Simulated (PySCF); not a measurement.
Run report: GePH$_{4}$F, geometry relaxation

The run: geometry relaxation of GePH$_{4}$F, SMILES [F][GeH2][PH2]. Method and program: PBE0-D3(BJ)/def2-SVP geometry optimisation, gas phase (PySCF 2.14.0).

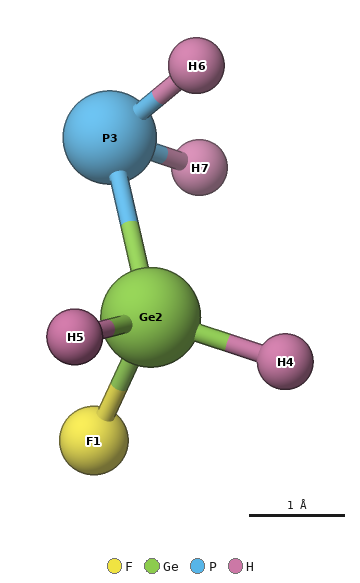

Figure 1. The starting structure (ball-and-stick view, seen at an oblique angle; atoms are numbered from 1 in the order of the input). Sticks mark near contacts. Bond lengths as drawn: F–Ge 1.73 Å, Ge–H 1.51 Å, Ge–P 2.29 Å and H–P 1.39 Å.

Input
```
{"job": {"xc": "PBE0", "basis": "def2-SVP", "d3": "d3bj", "grid": 1, "shake": 0.01, "kind": "geom"}, "charge": 0, "multiplicity": 1}
F     -1.390600     1.520720    -0.104600
Ge    -0.755380    -0.080600     0.069540
P      1.456650     0.216540     0.562200
H     -1.176800    -0.675900    -1.249330
H     -1.636990    -0.616100     1.168980
H      1.785040    -1.086070     0.214460
H      1.752020     0.692310    -0.711180
```

The first line tells a small driver script what to run in PySCF; the rest is the geometry in Å.

Run on 1 CPU thread, shared host.

Run as:
```bash
OMP_NUM_THREADS=1 python <driver script> task.json out
```

Output
```
step   0  E = -2519.69316440  max force = 0.020396
step   1  E = -2519.69699361  max force = 0.014735
step   2  E = -2519.69846964  max force = 0.000779
step   3  E = -2519.69849689  max force = 0.000277
step   4  E = -2519.69852396  max force = 0.000690
step   5  E = -2519.69856343  max force = 0.001274
step   6  E = -2519.69859684  max force = 0.001530
step   7  E = -2519.69863104  max force = 0.001042
step   8  E = -2519.69866839  max force = 0.000282
step   9  E = -2519.69867523  max force = 0.000252
optimisation converged
```

Trajectory as extended XYZ (Å, eV, eV/Å), 10 frames, from step=0 to step=9
```
7
Properties=species:S:1:pos:R:3:forces:R:3 step=0 energy=-68564.34335
F    -1.3906    1.5207   -0.1046   -0.0536   0.7758  -0.0372
Ge   -0.7554   -0.0806    0.0695   -0.3797   0.3294  -0.0962
P     1.4567    0.2165    0.5622   -0.0669   0.4991   1.0488
H    -1.1768   -0.6759   -1.2493    0.1506  -0.5124  -0.5596
H    -1.6370   -0.6161    1.1690   -0.0254  -0.4765   0.5844
H     1.7850   -1.0861    0.2145    0.2545  -0.9591  -0.1590
H     1.7520    0.6923   -0.7112    0.1204   0.3437  -0.7812
7
Properties=species:S:1:pos:R:3:forces:R:3 step=1 energy=-68564.44755
F    -1.3080    1.6868   -0.1720    0.1881  -0.7577   0.0653
Ge   -0.6843    0.0380    0.0018   -0.1709  -0.0507  -0.1150
P     1.5582    0.2497    0.5609    0.1212   0.0159  -0.2260
H    -0.9147   -0.7184   -1.3533   -0.0517   0.3610   0.3572
H    -1.4349   -0.6792    1.1700    0.0558   0.3102  -0.2991
H     1.8515   -1.1191    0.2154   -0.1349   0.1936   0.0379
H     1.8926    0.7346   -0.7514   -0.0076  -0.0723   0.1797
7
Properties=species:S:1:pos:R:3:forces:R:3 step=2 energy=-68564.48771
F    -1.2995    1.6266   -0.1707   -0.0236  -0.0033  -0.0020
Ge   -0.6675    0.0077    0.0041    0.0219   0.0401  -0.0069
P     1.5712    0.2635    0.5572   -0.0274  -0.0217  -0.0265
H    -0.9428   -0.6906   -1.3398    0.0160   0.0003  -0.0112
H    -1.4535   -0.6498    1.1515    0.0105  -0.0046   0.0194
H     1.8422   -1.1012    0.2180    0.0160   0.0075   0.0190
H     1.9105    0.7361   -0.7488   -0.0134  -0.0184   0.0083
7
Properties=species:S:1:pos:R:3:forces:R:3 step=3 energy=-68564.48845
F    -1.3088    1.6259   -0.1709   -0.0116  -0.0044  -0.0011
Ge   -0.6674    0.0106    0.0025    0.0036   0.0033   0.0032
P     1.5693    0.2661    0.5559   -0.0047   0.0067  -0.0107
H    -0.9372   -0.6885   -1.3422    0.0069   0.0037  -0.0085
H    -1.4476   -0.6511    1.1520    0.0040  -0.0015   0.0078
H     1.8462   -1.0997    0.2274   -0.0022   0.0008   0.0142
H     1.9059    0.7292   -0.7532    0.0041  -0.0087  -0.0048
7
Properties=species:S:1:pos:R:3:forces:R:3 step=4 energy=-68564.48919
F    -1.3265    1.6209   -0.1714   -0.0007   0.0020   0.0003
Ge   -0.6672    0.0129    0.0001   -0.0117  -0.0268   0.0067
P     1.5673    0.2763    0.5520    0.0158   0.0355   0.0032
H    -0.9285   -0.6863   -1.3464   -0.0035   0.0030  -0.0002
H    -1.4376   -0.6553    1.1531    0.0009  -0.0022  -0.0070
H     1.8475   -1.0939    0.2476   -0.0141  -0.0075   0.0092
H     1.9055    0.7178   -0.7636    0.0133  -0.0040  -0.0121
7
Properties=species:S:1:pos:R:3:forces:R:3 step=5 energy=-68564.49026
F    -1.3644    1.6076   -0.1718    0.0153   0.0116   0.0031
Ge   -0.6665    0.0155   -0.0050   -0.0215  -0.0513   0.0074
P     1.5644    0.3048    0.5417    0.0330   0.0655   0.0165
H    -0.9133   -0.6838   -1.3544   -0.0178  -0.0018   0.0102
H    -1.4154   -0.6676    1.1537   -0.0050  -0.0078  -0.0226
H     1.8457   -1.0765    0.2955   -0.0228  -0.0147   0.0042
H     1.9100    0.6926   -0.7883    0.0189  -0.0016  -0.0189
7
Properties=species:S:1:pos:R:3:forces:R:3 step=6 energy=-68564.49117
F    -1.4201    1.5841   -0.1705    0.0340   0.0192   0.0069
Ge   -0.6652    0.0172   -0.0139   -0.0215  -0.0563   0.0054
P     1.5607    0.3559    0.5214    0.0337   0.0787   0.0217
H    -0.8961   -0.6826   -1.3658   -0.0293  -0.0090   0.0186
H    -1.3792   -0.6904    1.1522   -0.0118  -0.0141  -0.0329
H     1.8398   -1.0402    0.3768   -0.0210  -0.0164   0.0010
H     1.9206    0.6485   -0.8289    0.0159  -0.0020  -0.0208
7
Properties=species:S:1:pos:R:3:forces:R:3 step=7 energy=-68564.49210
F    -1.4511    1.5682   -0.1670    0.0336   0.0159   0.0061
Ge   -0.6640    0.0158   -0.0206   -0.0114  -0.0335   0.0029
P     1.5586    0.3967    0.5029    0.0137   0.0536   0.0129
H    -0.8924   -0.6845   -1.3725   -0.0248  -0.0104   0.0177
H    -1.3548   -0.7095    1.1483   -0.0118  -0.0132  -0.0269
H     1.8349   -1.0065    0.4395   -0.0068  -0.0086   0.0008
H     1.9293    0.6123   -0.8592    0.0075  -0.0037  -0.0135
7
Properties=species:S:1:pos:R:3:forces:R:3 step=8 energy=-68564.49312
F    -1.4598    1.5605   -0.1617    0.0128   0.0060   0.0013
Ge   -0.6632    0.0119   -0.0253    0.0046   0.0059   0.0006
P     1.5573    0.4290    0.4861   -0.0145  -0.0006  -0.0050
H    -0.9013   -0.6895   -1.3746   -0.0068  -0.0062   0.0057
H    -1.3425   -0.7258    1.1420   -0.0049  -0.0053  -0.0058
H     1.8349   -0.9759    0.4882    0.0114   0.0042   0.0028
H     1.9350    0.5823   -0.8833   -0.0027  -0.0039   0.0004
7
Properties=species:S:1:pos:R:3:forces:R:3 step=9 energy=-68564.49331
F    -1.4531    1.5632   -0.1605    0.0027   0.0017  -0.0008
Ge   -0.6636    0.0107   -0.0253    0.0059   0.0089   0.0003
P     1.5567    0.4318    0.4833   -0.0130  -0.0115  -0.0080
H    -0.9078   -0.6914   -1.3732    0.0002  -0.0023   0.0001
H    -1.3457   -0.7271    1.1402   -0.0009   0.0001   0.0024
H     1.8402   -0.9719    0.4943    0.0087   0.0051   0.0034
H     1.9338    0.5772   -0.8873   -0.0037  -0.0020   0.0027
```

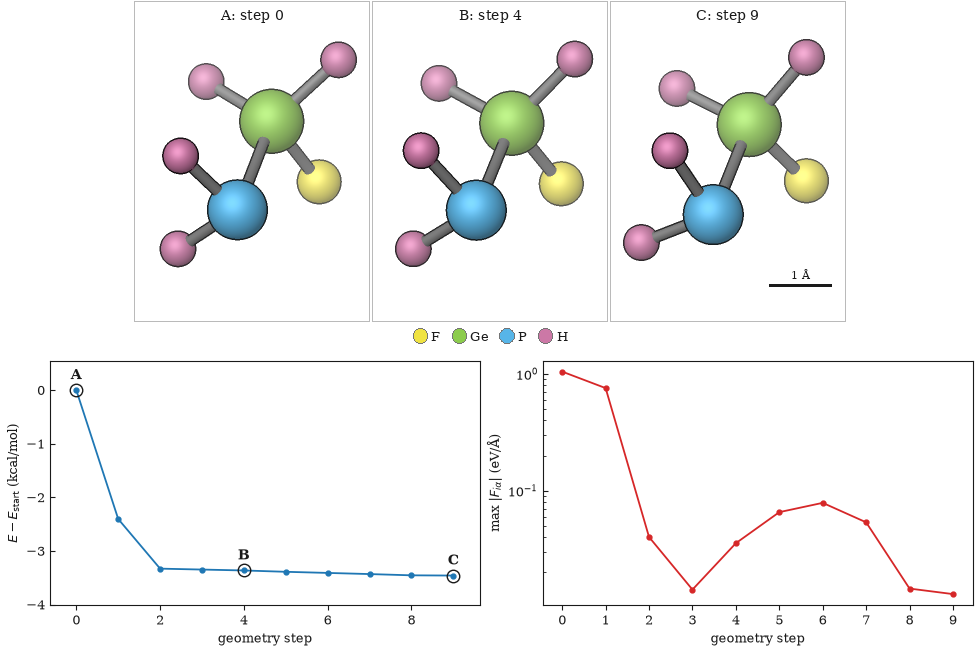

Figure 2. Frames of the relaxation (ball-and-stick view, seen at a tilt) above the curves, on which the letters mark them (steps are counted from 0).

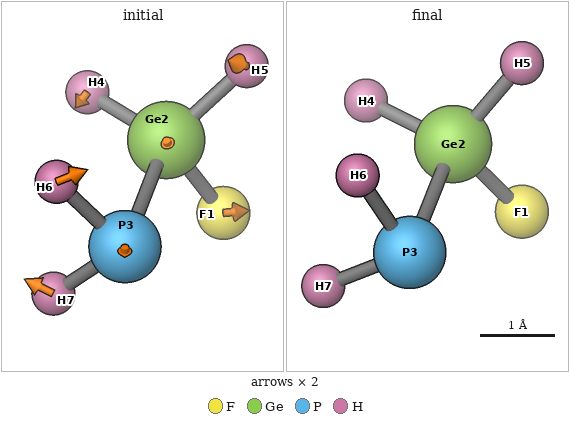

Figure 3. Before (left) and after (right) the relaxation, at one scale (ball-and-stick view, seen at a tilt). The orange arrows give the displacements, magnified 2 times. The energy falls by 3.46 kcal/mol in 9 geometry steps. Largest force component: 1 eV/Å at the start, 0.013 eV/Å at the end. The largest move after the best rigid fit is that of H6, 0.24 Å. By element the largest moves are H 0.24 Å, F 0.19 Å, P 0.11 Å, Ge 0.10 Å. Among the contacts that change: P3–H6 1.388 → 1.432 Å, Ge2–H4 1.507 → 1.539 Å, Ge2–P3 2.286 → 2.316 Å, F1–Ge2 1.731 → 1.747 Å. Among the angles that change: P3–Ge2–H5 117.1° → 110.2°, F1–Ge2–H5 100.8° → 106.5°, P3–Ge2–H4 120.7° → 115.3°. (Atoms are counted from 1 in the order of the input.)

Results in brief

| quantity | value |
| --- | --- |
| outcome | converged |
| total energy | −2519.698675 hartree |
| dipole moment | 2.54 D |
| point group | C1 |
| wall time | 23 s |
| peak memory | 0.36 GiB |

Hardware used: one thread of Arm Neoverse V1. The machine was shared with other jobs.
